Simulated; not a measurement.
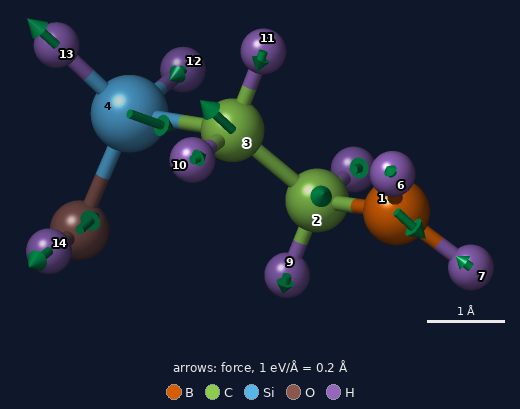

Starting geometry of C2H9BOSi with the computed forces as green arrows. A ball-and-stick model, seen at a tilt.

The run was meant to prepare an end point of a later path (hydrogen shift) calculation, from a guessed geometry; whether the relaxed structure still is that end point isn't judged here.

Computed with RKS LDA/STO-3G.

The input:
```yaml
crystal:
  periodic: [false, false, false]
  atoms:
    - { symbol: B, position_ang: [-0.8982, 1.9982, 0.8892] }
    - { symbol: C, position_ang: [-0.7988, 0.6926, 0.0391] }
    - { symbol: C, position_ang: [0.362, -0.131, 0.5135] }
    - { symbol: Si, position_ang: [0.6277, -1.7048, -0.4677] }
    - { symbol: O, position_ang: [0.8154, -1.3474, -2.1365] }
    - { symbol: H, position_ang: [-0.1951, 2.3189, 1.7506] }
    - { symbol: H, position_ang: [-1.7945, 2.7972, 0.6268] }
    - { symbol: H, position_ang: [-1.6948, 0.1274, 0.1409] }
    - { symbol: H, position_ang: [-0.654, 0.9806, -0.9873] }
    - { symbol: H, position_ang: [1.34, 0.4462, 0.4386] }
    - { symbol: H, position_ang: [0.2511, -0.4048, 1.6176] }
    - { symbol: H, position_ang: [-0.6613, -2.495, -0.3117] }
    - { symbol: H, position_ang: [1.6407, -2.471, 0.0301] }
    - { symbol: H, position_ang: [1.6469, -0.8363, -2.1144] }
basis:
  gaussian: { orbitals: STO-3G }
hamiltonian:
  xc: lda
relax:
  f_tol: 0.02
  max_steps: 50
output:
  orbitals: {}
```

Command:
```bash
dft run input.yaml --threads 1 --pin off --max-ram 2048MiB --backend cpu --events-out ev --progress --plain --runs-dir out
```

**Is this structure relaxed? If not, where do the atoms go?**

It isn't relaxed: the largest force vector, on Si4, is 4.16 eV/Å. The final displacements have little in common with the starting forces (cosine between the two patterns 0.03). Over 26 accepted moves (28 points after the start) the energy falls by 0.919 eV. The largest force component goes from 4 to 0.0063 eV/Å. The line search rejected the trial steps at points 11, 26 of the run, counted from 0. The forces were under the threshold at step 5 (counted from 0), but the run went on from there. The atom that moves furthest after the best rigid fit is H6 (1.34 Å). By element the largest moves are H 1.34 Å, O 1.00 Å, C 0.66 Å, B 0.63 Å, Si 0.15 Å. Near-neighbour distances that change, for instance: C2–H9 1.076 → 1.202 Å, Si4–H13 1.364 → 1.455 Å, Si4–H12 1.520 → 1.451 Å, C2–C3 1.500 → 1.555 Å. Among the angles between lasting bonds that change: C3–Si4–O5 110.5° → 99.6°, B1–C2–C3 109.6° → 120.3°, C3–C2–H9 110.2° → 99.7°. Among other motions, groups turn about C2–C3 by about 45°, C3–Si4 by about 45°, Si4–O5 by about 30°. The run took 59 s on 1 thread of Arm Neoverse V2, with other jobs on the host, peak memory 0.15 GiB.

Limits of the set-up: STO-3G is a minimal basis, so the numbers are rough.
